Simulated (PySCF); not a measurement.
# Excited-state calculation, with input and output: C3H10Si2

C3H10Si2, computed with TDDFT B3LYP/def2-SVPD, vertical, gas phase, core orbitals frozen in the response (PySCF 2.14.0).

The geometry comes from this level: PBE0-D3(BJ)/def2-SVP.

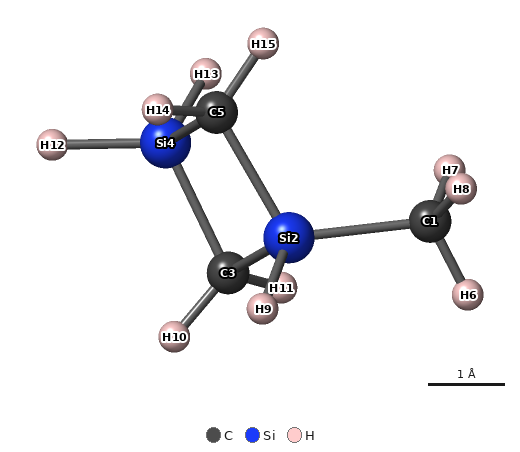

*The structure as given in the input (ball-and-stick view, seen at a tilt; atoms are numbered from 1 in the order of the input).*

Bond lengths as drawn: C–H 1.10 Å, C–Si 1.88 to 1.91 Å and H–Si 1.50 Å.

The input
```
{"job": {"kind": "uv", "xc": "B3LYP", "basis": "def2-SVPD", "ip": true}, "charge": 0, "multiplicity": 1}
C      1.962305    -0.209560    -0.881519
Si     0.689877    -0.318592     0.492801
C     -0.898786    -1.240008    -0.028454
Si    -1.819959     0.421491     0.098537
C     -0.273069     1.305582     0.769718
H      2.390192    -1.200122    -1.099538
H      1.496722     0.170976    -1.804444
H      2.786811     0.467987    -0.610129
H      1.317612    -0.861739     1.740510
H     -1.243792    -2.002123     0.687328
H     -0.872205    -1.697407    -1.029399
H     -2.987414     0.416292     1.035477
H     -2.274029     0.947638    -1.227264
H     -0.356821     1.604217     1.826477
H      0.075435     2.176830     0.194503
```

The first line tells a small driver script what to run in PySCF; the rest is the geometry in Å.

Machine: 1 CPU thread, shared host.

Run as:
```bash
OMP_NUM_THREADS=1 python <driver script> task.json out
```

What the program printed
```
coarse grid: 12712 points
cycle   1  E = -698.9271874144  dE =  1.596e-01  |g| = 5.938e-01  |ddm| = 4.679e+00
cycle   2  E = -698.8553205728  dE =  7.187e-02  |g| = 7.603e-01  |ddm| = 1.494e+00
cycle   3  E = -699.0187196980  dE = -1.634e-01  |g| = 5.994e-02  |ddm| = 8.841e-01
cycle   4  E = -699.0197331984  dE = -1.014e-03  |g| = 2.574e-02  |ddm| = 1.389e-01
cycle   5  E = -699.0199134474  dE = -1.802e-04  |g| = 5.586e-03  |ddm| = 3.478e-02
cycle   6  E = -699.0199221305  dE = -8.683e-06  |g| = 1.527e-03  |ddm| = 9.128e-03
final grid: 111200 points
cycle   7  E = -699.1176154054  dE = -2.212e-05  |g| = 4.931e-03  |ddm| = 7.186e-02
cycle   8  E = -699.1176108071  dE =  4.598e-06  |g| = 6.421e-03  |ddm| = 1.316e-02
cycle   9  E = -699.1176223068  dE = -1.150e-05  |g| = 2.486e-04  |ddm| = 7.076e-03
cycle  10  E = -699.1176223250  dE = -1.819e-08  |g| = 1.212e-04  |ddm| = 6.203e-04
cycle  11  E = -699.1176223287  dE = -3.705e-09  |g| = 3.203e-05  |ddm| = 1.632e-04
cycle  12  E = -699.1176223290  dE = -2.849e-10  |g| = 9.422e-06  |ddm| = 5.176e-05
```

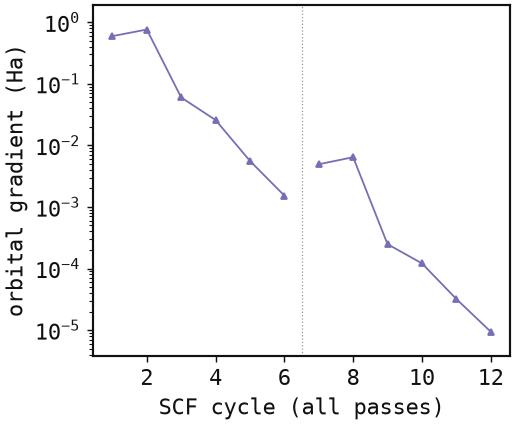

*Convergence of the self-consistent field: orbital gradient against the SCF cycle. The dotted line marks the change from a coarse to the final integration grid.*

The first 6 cycles use a coarse grid, the final grid takes over at cycle 7, and the field converges after 12 cycles in all.

```
converged SCF energy = -699.1176223290

Static polarisability (au): isotropic 88.799, principal 80.082 82.239 104.075

Singlet excitations
state   eV       nm        f      main configurations
  1   6.2736    197.6   0.00093   H->L 0.99
  2   6.5255    190.0   0.00229   H->L+1 0.88, H->L+2 0.08
  3   6.7249    184.4   0.00054   H->L+2 0.89, H->L+1 0.09
  4   7.1841    172.6   0.00051   H-1->L+1 0.66, H-1->L+2 0.27
  5   7.1874    172.5   0.02811   H->L+3 0.92
  6   7.3938    167.7   0.15816   H-1->L 0.76, H->L+4 0.14
  7   7.4436    166.6   0.00195   H-1->L+2 0.65, H-1->L+1 0.30
  8   7.5165    164.9   0.03792   H->L+4 0.77, H-2->L 0.12, H-1->L 0.09
  9   7.5783    163.6   0.04997   H-2->L 0.82, H-1->L 0.08
 10   7.6112    162.9   0.00858   H-2->L+1 0.74, H-3->L 0.15

Triplet excitations (Tamm-Dancoff, eV): 6.0860 6.2652 6.4982 6.7349
Vertical ionisation energy (delta-SCF) = 9.2505 eV
```

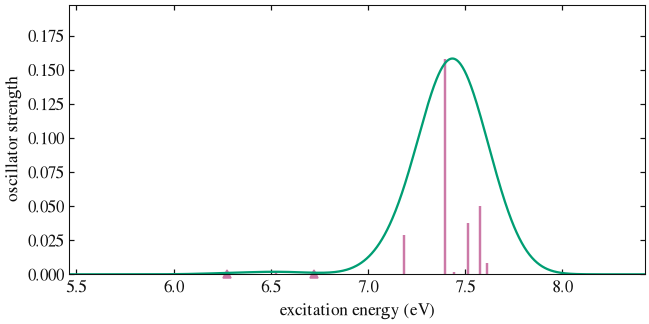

*Computed excitations as sticks (degenerate states added up, dark ones marked on the axis), with a Gaussian envelope of 0.35 eV full width at half maximum, scaled to the tallest.*

Of the 10 states the lowest lies at 6.27 eV (f = 0.001); the strongest line is at 7.39 eV, or 168 nm (f = 0.158).

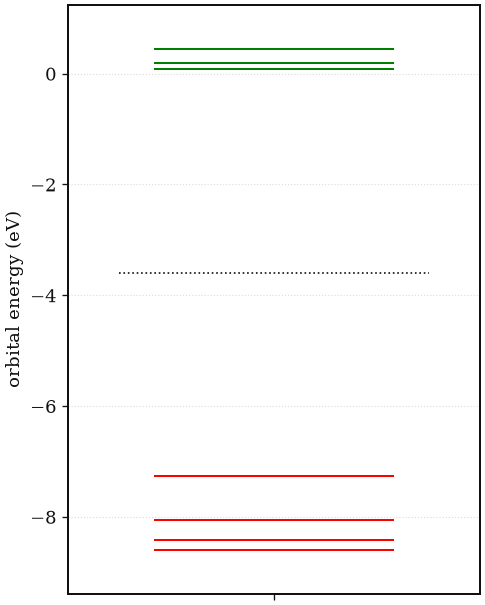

*Orbital energies near the frontier; the dotted line parts filled from empty levels, and levels within 0.02 eV of each other stand side by side.*

Highest filled −7.27 eV, lowest empty 0.09 eV, 7.36 eV apart.

Summary

- outcome: converged
- total energy: −699.117622 hartree
- HOMO: −7.27 eV
- LUMO: 0.09 eV
- dipole moment: 0.70 D
- mean polarisability: 88.80 a.u.
- vertical ionisation energy: 9.25 eV
- lowest singlet excitation: 6.27 eV
- wall time: 4.1 min
- peak memory: 0.83 GiB

Hardware: one thread of Arm Neoverse N1. The machine was shared with other jobs.
